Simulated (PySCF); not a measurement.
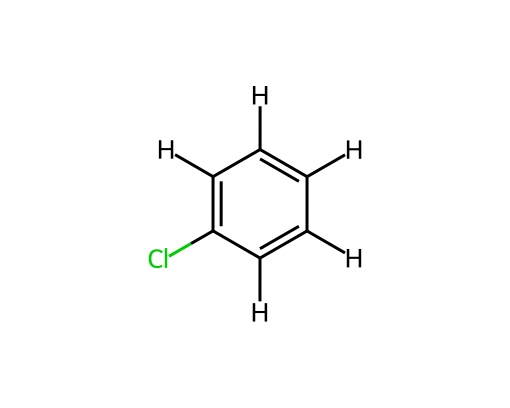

Figure made from data computed with PySCF.

2D structure.

> Give its SMILES.

Clc1ccccc1

> What is the molecular formula?

C6H5Cl.

> An optimisation with PBE0-D3(BJ)/def2-SVP gave a structure of which point group?

C2v.

The PBE0-D3(BJ)/def2-SVP geometry optimisation behind this (12 atoms in its input) took 49 s of wall time on one thread (processor not recorded).
